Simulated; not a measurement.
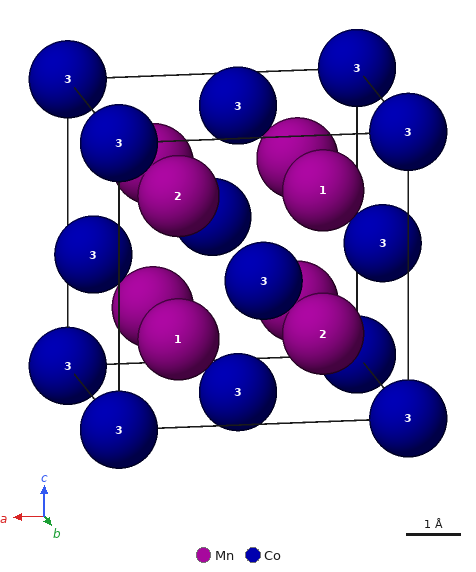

A crystal of Mn2Co (built on the fluorite_225 type), before the relaxation. The picture is a spheres-only view of the conventional cell (4 times the calculation's cell), seen from a free direction. Lengths and directions refer to the drawn axes.

Case: fluorite type (Fm-3m, No. 225).

The calculation used an electronic-structure code, DFT PBE, scalar-relativistic, plane waves, PAW.

Input
```yaml
crystal:
  lattice:
    - [0.0, 2.7309159837, 2.7309159837]
    - [2.7309159837, 0.0, 2.7309159837]
    - [2.7309159837, 2.7309159837, 0.0]
  atoms:
    - { symbol: Mn, position: [0.25, 0.25, 0.25], spin: 2.7 }
    - { symbol: Mn, position: [0.75, 0.75, 0.75], spin: 2.7 }
    - { symbol: Co, position: [0.0, 0.0, 0.0], spin: 0.62 }
basis:
  ecutwfc: 420
kpoints:
  mp_grid: { grid: [14, 14, 14] }
hamiltonian:
  xc: pbe
scf:
  occupations: { method: gaussian, width: 0.1 }
output:
  forces: true
  stress: true
  eigenvalues: true
  populations: true
magnetization:
  spin_polarized: true
relax:
  adjacent_minimum: "off"
  f_tol: 0.01
  max_steps: 80
  cell: { stress_tol: 0.05 }
```

Run as
```bash
dft run input.yaml --threads 1 --pin off --max-ram 2560MiB --backend cpu --events-out ev --progress --plain --runs-dir out
```

> What does the optimiser find from here?

The energy falls by 2.1 meV per cell of the calculation in 4 accepted moves (6 points after the start). All forces vanish by symmetry, so only the cell relaxes. Pressure: −0.97 GPa at the start and 0.00 GPa at the end. The line search rejected the trial step at point 2 of the run, counted from 0. The SCF was repeated once at an unchanged geometry on a basis and grid sized afresh for the cell, which shifted the energy by 0.3 meV per cell of the calculation at most. The atoms keep their places relative to the cell (all moves are under 0.005 Å). The volume changes by −1.3 %, with a = b = c 5.462 → 5.437 Å (−0.4 %). Near-neighbour distances that change, for instance: Mn1–Mn2 2.731 → 2.719 Å, Mn1–Co3 2.365 → 2.354 Å. The space group stays Fm-3m (No. 225).

Final geometry:

```
Mn Co
1.0
     0.00000    2.71874    2.71874
     2.71874    0.00000    2.71874
     2.71874    2.71874    0.00000
Mn Co
2 1
Direct
  0.25000 0.25000 0.25000
  0.75000 0.75000 0.75000
  0.00000 0.00000 0.00000
```

The PBE cell relaxation behind this (3 atoms in its input) took 2.6 min of wall time on one thread of Arm Neoverse V1, with a peak memory of 0.5 GiB. The host was shared, and the program was a development build.
